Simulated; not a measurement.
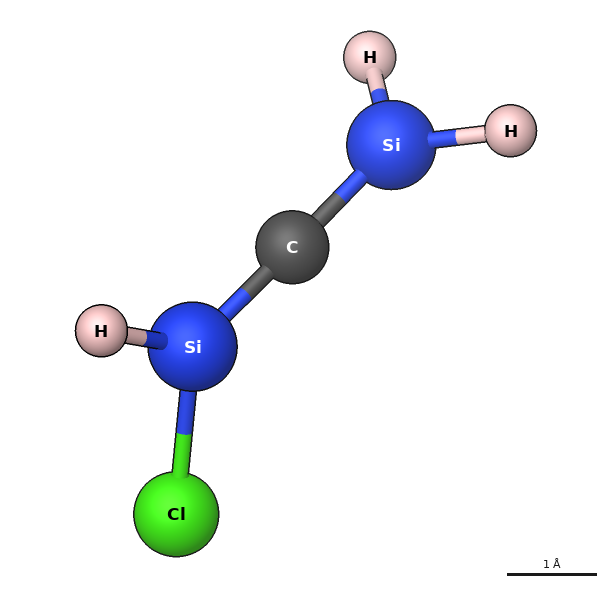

Ball-and-stick drawing of a structure. Every bond is drawn as one stick, whatever its order.

Computed geometry: PBE0-D4/def2-TZVP optimisation. No frequency run is at hand to confirm it as a minimum.

Question: Count the atoms of each element.

Answer: CH3ClSi2, 7 atoms: 1 carbon, 3 hydrogen, 1 chlorine and 2 silicon.

Question: Which point group does it belong to?

Answer: Cs.

Question: How many sets of symmetry-equivalent atoms are there?

Answer: 6: 1 Si, 1 C, 1 Si, 1 Cl, 1 H, 2 H.

Question: Count the bonded pairs by element.

Answer: 3 Si–H, 2 C–Si, 1 Cl–Si. Sticks follow a distance rule.

The parts below concern this one geometry. Atoms keep their numbers from picture to picture.

Electronic properties

No frequency run is at hand to confirm it as a minimum. Level of theory: RKS PBE0-D4/def2-TZVPP.

Computed properties:

- HOMO energy (Kohn–Sham orbital): −6.67 eV
- LUMO energy (Kohn–Sham orbital): −1.83 eV
- HOMO–LUMO gap: 4.84 eV
- dispersion correction: −16.8 kJ/mol

Charges

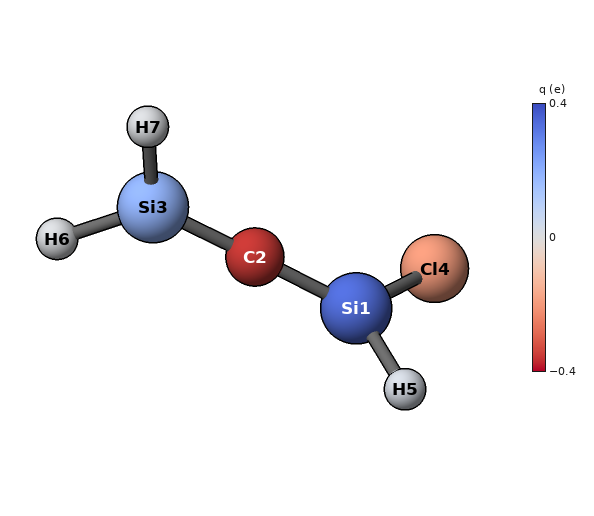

Atoms are coloured by their Mulliken charges. No frequency run is at hand to confirm it as a minimum. Method: RKS PBE0-D4/def2-TZVP.

Question: Which atom carries the highest charge (most positive or least negative)?

Answer: Si1 (0.33 e).

Question: And the lowest?

Answer: C2 (−0.35 e).

Give the Mulliken charges atom by atom.

| atom | value (e) |
| --- | --- |
| Si1 | 0.33 |
| C2 | −0.35 |
| Si3 | 0.18 |
| Cl4 | −0.19 |
| H5 | 0.02 |
| H6 | 0.01 |
| H7 | 0.01 |

Dipole moment

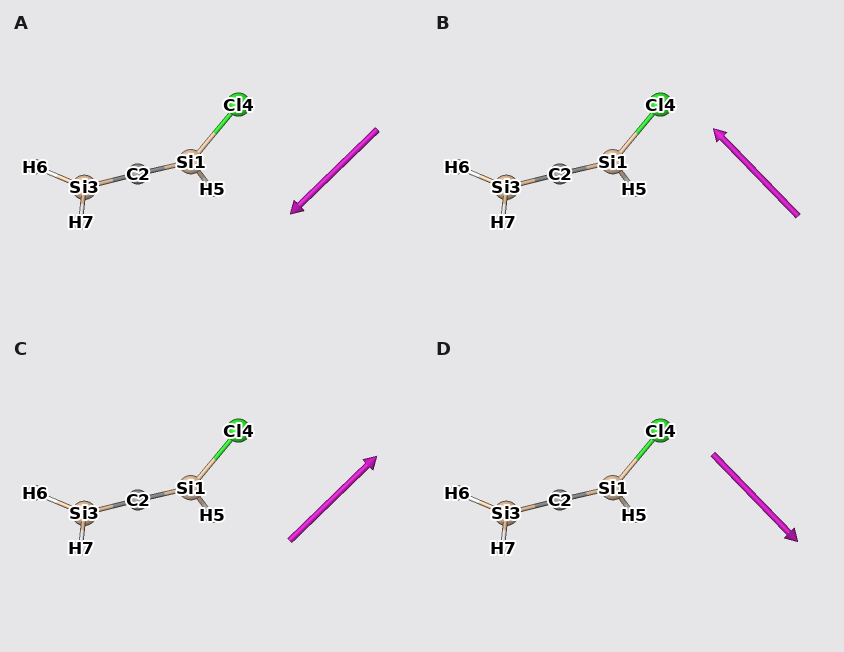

The same molecule four times, each with an arrow. No frequency run is at hand to confirm it as a minimum. Properties computed with RKS PBE0-D4/def2-TZVP.

Question: Which arrow points along the dipole moment, from the negative to the positive end?

Answer: A. The dipole moment is 1.07 D; it points from the side of Cl4 to the side of H6, H7 (the outermost atoms at the two ends).

Mulliken values depend strongly on the basis set and can even reverse the polarity of a bond.

Wall time of the runs with 7 atoms in the input: PBE0-D4/def2-TZVPP, 5 s; PBE0-D4/def2-TZVP, 36 s. They ran on 2 threads of Intel Xeon Platinum 8259CL. Launch command: `dft run in.yaml --threads 2 --pin off --events-out ev --progress --plain --max-ram 4352MiB`. This isn't a like-for-like benchmark. The hosts were shared, so the times are rough. The program was a development build.
